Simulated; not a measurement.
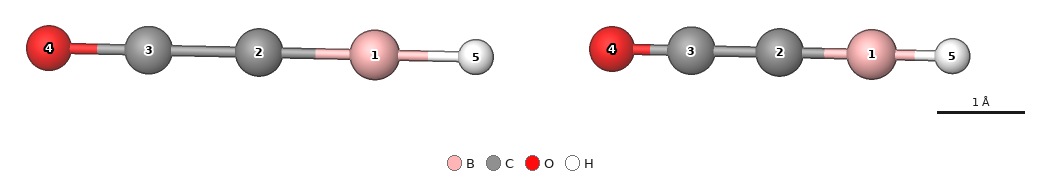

Two geometries of C₂HBO, drawn at one scale. One is the start of a relaxation, the other its converged end. Style: ball-and-stick. Shown at a tilt.

The calculation used an electronic-structure code, RKS PBE-D4/def2-SVP. Settings: force threshold 0.03 eV/Å; at most 250 steps.

### Which geometry has the lower energy?

The left one is the relaxed one. The largest moves after the best rigid fit, 0.51 Å, are those of O4 and H5. Largest moves by element: H 0.51 Å, O 0.51 Å, B 0.27 Å, C 0.27 Å. Among the contacts that change: B1–C3 2.126 → 2.665 Å, C2–O4 1.976 → 2.477 Å, B1–C2 1.086 → 1.363 Å, C2–C3 1.040 → 1.302 Å. After 6 accepted moves (7 points after the start) the energy has fallen by 1372.5 kJ/mol. Largest force component: 45 eV/Å at the start, 0.0072 eV/Å at the end. The line search rejected the trial step at point 4 of the run, counted from 0.

The run behind this (5 atoms in its input) needed 5.5 s on 2 threads of Intel Xeon Platinum 8223CL. Launch command: `dft run in.yaml --threads 2 --pin off --events-out ev --progress --plain --max-ram 4352MiB`. The host was shared, and the program was a development build.
